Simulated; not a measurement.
System: CmAs, space group Fm-3m, 2 atoms in the cell, rocksalt type.

```yaml
crystal:
  lattice:
    - [0.00000, 2.89556, 2.89556]
    - [2.89556, 0.00000, 2.89556]
    - [2.89556, 2.89556, 0.00000]
  atoms:
    - { symbol: Cm, position: [0.50000, 0.50000, 0.50000] }
    - { symbol: As, position: [0.00000, 0.00000, 0.00000] }
```

Level of theory: DFT BLYP + D3(BJ)+U, scalar-relativistic, plane waves, PAW, Ueff = 4 eV on Cm f, spin-polarised, 8×8×8 k mesh, Gaussian smearing of 0.05 eV.

How will the Cm f shell be filled?

Counting eigenvalues over 0.6 as filled, Cm has 7 filled f states (f⁷), 7 up and 0 down; the eigenvalues sum to 7.1.

The run may have settled in a state above the lowest, so this need not be the ground state. Spin-orbit coupling is left out, which matters for Cm.

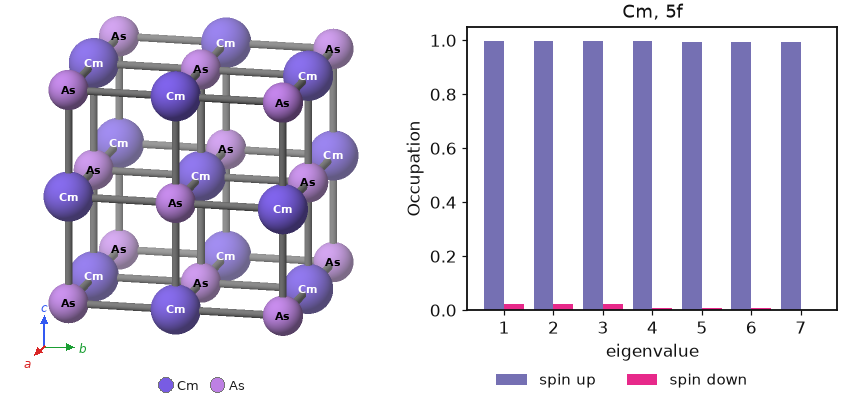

Eigenvalues of the local occupation matrix of the f shell (Löwdin-orthogonalised atomic projectors). The structure is drawn too.

The run behind this (2 atoms in its input) took 2.2 s on 4 threads of Arm Neoverse V2, with a peak memory of 0.43 GiB. The host was shared, so the time is rough. The program was a development build.
